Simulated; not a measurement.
**MgHCl (SMILES [MgH][Cl]): RPA@PBE/STO-3G**

What is the electronic atomisation energy of MgHCl at RPA@PBE/STO-3G? 

Program for the calculation: unnamed code.

51 further runs of the same task are left out: 6 that didn't finish, 45 set aside as unsound or not needed.

## Step 1: The structure to begin with

MgHCl: 3 atoms, total charge 0, spin state singlet. As SMILES, `[MgH][Cl]`. The coordinates come from a PBE0-D4/def2-TZVP relaxation.

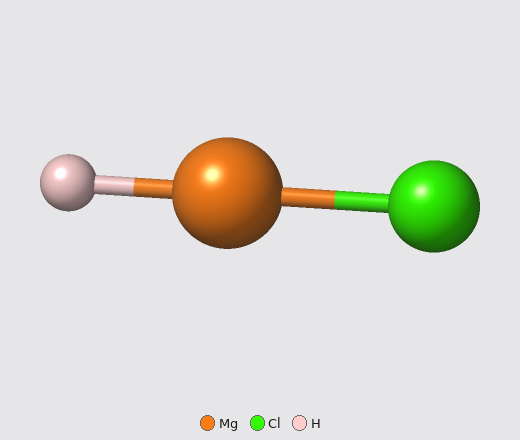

The structure, seen from a chosen angle (magnesium orange, chlorine green, hydrogen pink).

## Step 2: The energy at RPA@PBE/STO-3G

Contents of job.yaml:

```yaml
crystal:
  periodic: [false, false, false]
  atoms:
    - {symbol: Mg, position_ang: [-0.150000, -0.002000, -0.082600]}
    - {symbol: Cl, position_ang: [1.766500, -0.265500, 0.937500]}
    - {symbol: H, position_ang: [-1.627500, 0.202700, -0.868200]}
basis:
  gaussian:
    orbitals: STO-3G
magnetization:
  spin_polarized: false
hamiltonian:
  xc: pbe
correlation:
  method: rpa
  frozen_orbitals: {Cl: 5, H: 0, Mg: 1}
accuracy: high
```

On the command line:

```sh
$ dft run job.yaml --threads 1 --pin off --max-ram 2610MiB --events-out events.jsonl --progress --plain --runs-dir runs
```

The log of the run:

```text
Warning: RAYON_NUM_THREADS=1 ignored (pool sized by the plan → 1); use --threads N
Functional definition: PBE
  name "PBE"
  parameter kappa = 0.804
  parameter beta = 0.06672455060314922
  exchange = pbe_x(kappa = kappa, mu = beta*pi^2/3)
  correlation = pbe_c(beta = beta)
311 factors; integrals over basis functions are off by at most 2.2e-7 eV
mean field evaluation 1: about -17768.3156 eV, gradient 2.7e1 eV
mean field evaluation 2: about -17768.3101 eV, gradient 2.7e1 eV
mean field evaluation 4: about -17771.2112 eV, gradient 8.4e-1 eV
mean field evaluation 8: about -17771.2121 eV, gradient 1.3e-2 eV
mean field evaluation 16: about -17771.2121 eV, gradient 5.1e-8 eV
mean field -17771.21206051 eV, -653.0799974635 hartree, gradient 5.1e-8 eV, S^2 0.000000; 0 other end points of the search recorded, 0 dependent functions left out
6 core orbitals not correlated: weight in the atoms' cores, before any rotation towards them, 1.000 or more for the frozen orbitals, at most 0.000 for the correlated occupied ones
reference -17751.26243846 eV, -652.3468623755 hartree; 9, 9 occupied and 4, 4 virtual orbitals, 311 factors
Total energy: -17753.63863223 eV, -652.4341858860 hartree
```

Wall time 1.3 s (1 thread of Arm Neoverse V1, shared host); peak memory 0.095 GiB.

## Step 3: The Cl atom, same level

Contents of run.yaml:

```yaml
crystal:
  periodic: [false, false, false]
  atoms:
    - {symbol: Cl, position_ang: [0.000000, 0.000000, 0.000000]}
basis:
  gaussian:
    orbitals: STO-3G
magnetization:
  spin_polarized: true
  initial_magnetization: 1
hamiltonian:
  xc: pbe
correlation:
  method: rpa
  frozen_orbitals: {Cl: 5}
accuracy: high
```

Run the same way, it converges to -454.57165 Eh (log not shown).

## Step 4: The H atom at the same level

Contents of run.yaml:

```yaml
crystal:
  periodic: [false, false, false]
  atoms:
    - {symbol: H, position_ang: [0.000000, 0.000000, 0.000000]}
basis:
  gaussian: {orbitals: STO-3G}
magnetization: {spin_polarized: true, initial_magnetization: 1}
hamiltonian: {xc: {name: PBE}}
correlation: {method: rpa, frozen_orbitals: {H: 0}}
accuracy: high
```

Run the same way, it converges to -0.46658 Eh (log not shown).

## Step 5: The Mg atom, same level

Contents of run.yaml:

```yaml
crystal:
  periodic: [false, false, false]
  atoms:
    - {symbol: Mg, position_ang: [0.000000, 0.000000, 0.000000]}
basis:
  gaussian: {orbitals: STO-3G}
hamiltonian: {xc: pbe}
correlation: {method: rpa, frozen_orbitals: {Mg: 1}}
accuracy: high
```

Run the same way, it converges to -197.09251 Eh (log not shown).

## Step 6: What came out

At RPA@PBE/STO-3G, 6 core orbitals frozen:

| quantity | value |
| --- | --- |
| molecule: total energy | -652.43419 Eh |
| molecule: RPA correlation energy (valence) | -87.3 mEh |
| Cl atom: total energy | -454.57165 Eh |
| Cl atom: RPA correlation energy (valence) | -29.7 mEh |
| Cl atom: ⟨S²⟩ of the reference determinant | 0.750 |
| H atom: total energy | -0.46658 Eh |
| H atom: RPA correlation energy | 0.0 mEh |
| H atom: ⟨S²⟩ of the reference determinant | 0.750 |
| Mg atom: total energy | -197.09251 Eh |
| Mg atom: RPA correlation energy (valence) | -88.7 mEh |
| electronic atomisation energy | 8.257 eV |

What this shows: Taking the molecule apart into free atoms costs 8.26 eV (797 kJ/mol), before zero-point energy and without spin-orbit coupling. In a minimal basis such a difference can be off by several eV, whatever the method.
